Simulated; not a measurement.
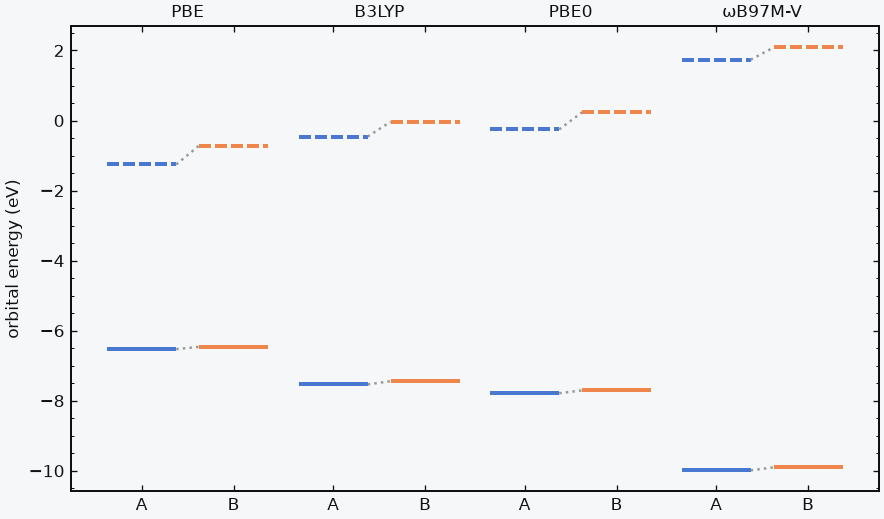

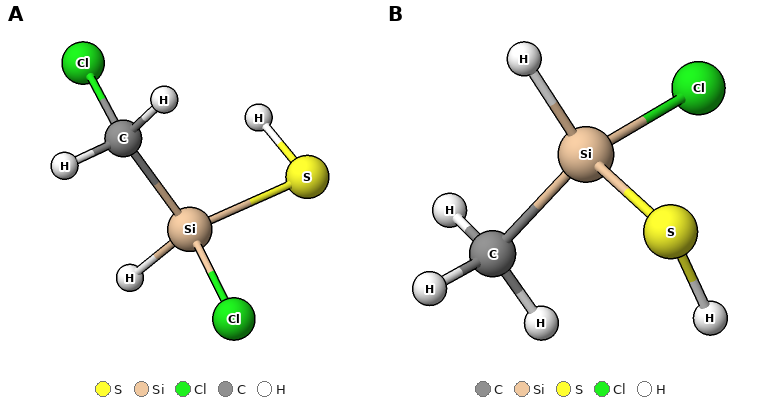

One change: A, CH₄Cl₂SSi (SMILES S[Si@@H](Cl)CCl), becomes B, CH₅ClSSi (SMILES C[Si@@H](S)Cl). Cl on C is replaced by H. HOMO (solid) and LUMO (dashed) computed in def2-TZVPP at PBE0-D4/def2-TZVP geometries, both minima by their frequencies, gas phase. Empty levels above zero depend strongly on the basis.

### What does the change do to HOMO and LUMO?

PBE: the HOMO rises by 0.07 eV, the LUMO rises by 0.54 eV, and the separation goes from 5.27 to 5.75 eV. B3LYP: the HOMO rises by 0.09 eV, the LUMO rises by 0.42 eV, and the separation goes from 7.08 to 7.41 eV. PBE0: the HOMO rises by 0.08 eV, the LUMO rises by 0.49 eV, and the separation goes from 7.53 to 7.94 eV. ωB97M-V: the HOMO rises by 0.09 eV, the LUMO rises by 0.35 eV, and the separation goes from 11.73 to 11.99 eV.

### Do the functionals agree on the effect?

They agree on the direction for both levels; the HOMO shift lies between 0.07 and 0.09 eV and the LUMO shift between 0.35 and 0.54 eV, while the separations themselves differ by up to 6.5 eV between functionals.

Caveats: one conformer of each flexible molecule.
